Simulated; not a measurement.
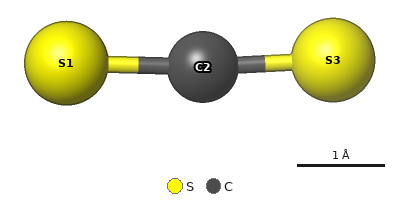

CS2, before the relaxation. Style: ball-and-stick. Shown face on.

The calculation used RKS PBE0-D4/def2-TZVP.

Input
```yaml
crystal:
  periodic: [false, false, false]
  atoms:
    - {symbol: S, position_ang: [-1.126880, -0.209961, -0.384405]}
    - {symbol: C, position_ang: [-0.049493, -0.015980, 0.770517]}
    - {symbol: S, position_ang: [0.887980, 0.151269, 1.954474]}
basis:
  gaussian: {orbitals: def2-TZVP}
hamiltonian: {xc: pbe0, dispersion: d4}
relax: {f_tol: 0.005, max_steps: 200}
```

Command:
```bash
dft run in.yaml --threads 4 --pin off --events-out ev --progress --plain --max-ram 9574MiB
```

**Where does the relaxation end?**

C2 moves most after the best rigid fit: 0.048 Å. Largest moves by element: C 0.048 Å, S 0.027 Å. Among the contacts that change: S1–C2 1.591 → 1.548 Å, C2–S3 1.519 → 1.548 Å. Bond angles that change, for instance: S1–C2–S3 175.3° → 180.0°. After 3 geometry steps the energy has fallen by 0.074 eV. The largest force component goes from 2.4 to 0.0042 eV/Å. Cost: 3 s on 4 threads of Arm Neoverse V1, with other jobs on the host.

Step by step:

```
step  E − E(0), eV  largest force component, eV/Å
   0        0.0000                         2.4317
   1       -0.0484                         1.3929
   2       -0.0741                         0.0144
   3       -0.0741                         0.0042
```

The structure at the end:

```xyz
3

S    -1.0999   -0.2048   -0.3850
C    -0.0961   -0.0249    0.7802
S     0.9076    0.1551    1.9454
```
